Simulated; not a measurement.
## Run report: C3H9Ga (charge +1), single-point calculation

C3H9Ga, charge +1, multiplicity 2, computed with r2SCAN/def2-SVP, UKS.

The geometry was optimised with wB97X-V/def2-SVP.

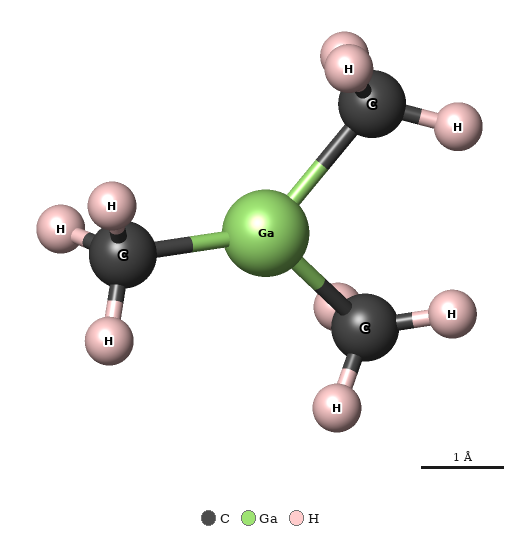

The input geometry (ball-and-stick view, seen at a tilt). Sticks mark near contacts. Bond lengths as drawn: C–Ga 1.92 to 2.06 Å and C–H 1.10 Å.

## Input file
```yaml
crystal:
  periodic: [false, false, false]
  atoms:
    - {symbol: C, position_ang: [-0.189982, 1.693187, -0.808851]}
    - {symbol: Ga, position_ang: [-0.104096, -0.232008, -0.084316]}
    - {symbol: C, position_ang: [1.375744, 0.223610, 1.271292]}
    - {symbol: C, position_ang: [-1.109150, -1.827523, -0.457150]}
    - {symbol: H, position_ang: [0.767231, 2.225358, -0.804561]}
    - {symbol: H, position_ang: [-0.948096, 2.164584, -0.163059]}
    - {symbol: H, position_ang: [-0.557345, 1.455875, -1.823363]}
    - {symbol: H, position_ang: [2.067709, 1.008436, 0.947880]}
    - {symbol: H, position_ang: [1.841261, -0.776536, 1.330053]}
    - {symbol: H, position_ang: [0.803521, 0.498193, 2.172049]}
    - {symbol: H, position_ang: [-1.423521, -1.852605, -1.513014]}
    - {symbol: H, position_ang: [-2.013746, -1.854189, 0.174102]}
    - {symbol: H, position_ang: [-0.509550, -2.726394, -0.241071]}
basis:
  gaussian:
    orbitals: def2-SVP
total_charge: 1
magnetization:
  spin_polarized: true
  initial_magnetization: 1
hamiltonian:
  xc: r2scan
```

Run on 8 threads of AMD EPYC (Zen 5), 32 GiB of memory available, shared host.

Launch command:
```bash
dft run input.yaml --threads 8 --pin off --max-ram 17400MiB --events-out events.jsonl --progress --plain --runs-dir runs
```

## What the program printed
```
Functional definition: r2SCAN
  name "r2SCAN"
  parameter k0 = 0.174
  parameter k1 = 0.065
  parameter a1 = 4.9479
  exchange = r2scan_x(k0 = k0, k1 = k1, a1 = a1)
  correlation = r2scan_c
1351 factors; their error is unknown
mean field evaluation 1: about -55596.7574 eV, gradient 6.4e1 eV
mean field evaluation 2: about -55584.5332 eV, gradient 7.8e1 eV
mean field evaluation 4: about -55616.0998 eV, gradient 4.2e0 eV
mean field evaluation 8: about -55616.1596 eV, gradient 1.5e-1 eV
mean field evaluation 16: about -55616.1079 eV, gradient 2.3e-4 eV
mean field -55616.10790517 eV, -2043.8542675631 hartree, gradient 4.2e-5 eV, S^2 0.762746; 1 other end points of the search recorded, 0 dependent functions left out
reference -55616.10791771 eV, -2043.8542680240 hartree; 29, 28 occupied and 90, 91 virtual orbitals, 1351 factors
Total energy: -55616.10791771 eV, -2043.8542680240 hartree
```

## Key numbers

| quantity | value |
| --- | --- |
| outcome | converged |
| total energy | −2043.854268 hartree |
| basis functions | 119 |
| ⟨S²⟩ | 0.763 |
| SCF solution under orbital rotations | stable |
| wall time | 0.98 s (CPU time 6.2 s) |
| peak memory | 0.29 GiB |
